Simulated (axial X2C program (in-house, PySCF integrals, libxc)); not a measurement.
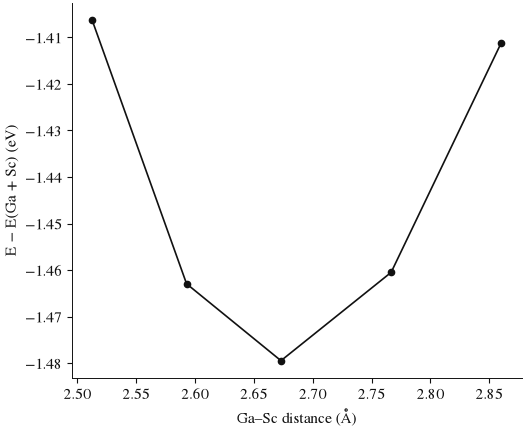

**Figure 1.** Energy at 5 bond lengths, for one set of occupations held fixed; the line joins the points. A polynomial of degree 3 through 5 points gives rₑ = 2.672 Å, ωₑ = 218.1 cm⁻¹ and Bₑ = 0.08675 cm⁻¹. The minimum lies 1.48 eV below Ga + Sc, each computed as one determinant at the same level.

# Relativistic diatomic calculation for GaSc

System: GaSc, single determinant with M_S = 1 and |Λ| = 0.
Method: TPSSh, spin-free X2C-1e, Ga dyall-cv3z, Sc dyall-cv3z (cores contracted) (axial X2C program (in-house, PySCF integrals, libxc)).

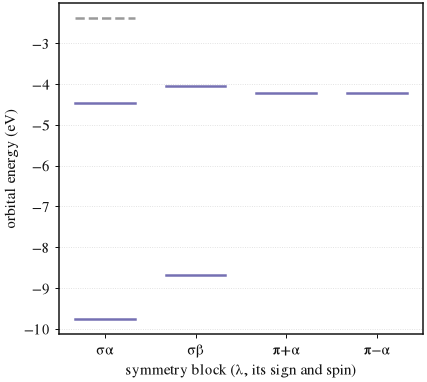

**Figure 2.** Orbital energies near the frontier at 2.67 Å, filled (solid) and empty (dashed); a label such as π−α means λ = −1 and α spin. The highest filled orbital (σβ; 60 % Sc s, 21 % Ga p) lies at −4.06 eV, the lowest empty one (σα; 39 % Sc d, 34 % Sc s) at −2.39 eV.

These pictures come from the run below.

Input:
```
{"zs": [31, 21], "q": 0, "bas": ["dyall-cv3z", "dyall-cv3z"], "levels": ["PBE0", "HF", "TPSSh"], "cc": true, "r0": 2.72, "thr": -1.0, "nmax": 90, "npts": 10, "nst": 2, "ntry": 6}
```

The line is the task of a batch: nuclear charges, charge, bases, the levels to run, a first guess of the distance and further settings. This report covers TPSSh without spin-orbit coupling. The log is that of the reference distance 2.673 Å.

The run was one of a batch that the task file lists, launched with:
```bash
python <driver script> task.json out
```

Output:
```
spin-free X2C-1e  TPSSh
basis functions 239  fitting functions 1311  grid points 5804
iter        total energy     max residual
   1      -2708.117837584     5.66e-02
   2      -2708.118642135     1.05e-02
   3      -2708.118987751     1.78e-02
   4      -2708.118999844     5.10e-03
   5      -2708.119122121     1.18e-02
   6      -2708.119237773     2.74e-03
   7      -2708.119247718     6.18e-04
   8      -2708.119250077     5.42e-04
   9      -2708.119250799     9.99e-05
  10      -2708.119251564     3.58e-04
  11      -2708.119251887     8.25e-05
  12      -2708.119251922     1.37e-05
  13      -2708.119251928     6.56e-06
converged
one-electron -4012.08983378  Coulomb 1290.43991124  exact exchange -11.26935948  xc functional -104.07926819  nuclear repulsion 128.87929828
```

The points of the curve:

```tsv
R (Å)	E (hartree)	dipole (D; origin at the first atom, positive when the second is positive)	highest filled (eV)	lowest empty (eV)
2.513	−2708.116563	1.11	−4.05	−2.46
2.593	−2708.118645	1.12	−4.06	−2.42
2.673	−2708.119252	1.11	−4.06	−2.39
2.767	−2708.118554	1.10	−4.06	−2.35
2.860	−2708.116742	1.06	−3.99	−2.32
```

Key numbers:

- outcome: converged
- bond length rₑ: 2.672 Å
- ωₑ: 218.1 cm⁻¹
- energy at the minimum: −2708.11925 hartree
- depth below the fragments: 1.48 eV
- largest ⟨S²⟩ along the curve: 2.30
- hardware: 1 thread of Intel Xeon @ 2.60GHz (Ice Lake), 24 GiB of memory available, shared host
- wall time: 22 s
- peak memory: 0.64 GiB

Remarks:

⟨S²⟩ reaches 2.30 where a pure state of this multiplicity has 2.00, so the determinant is spin-contaminated. Caveats: 5 of the 10 points asked for were kept.
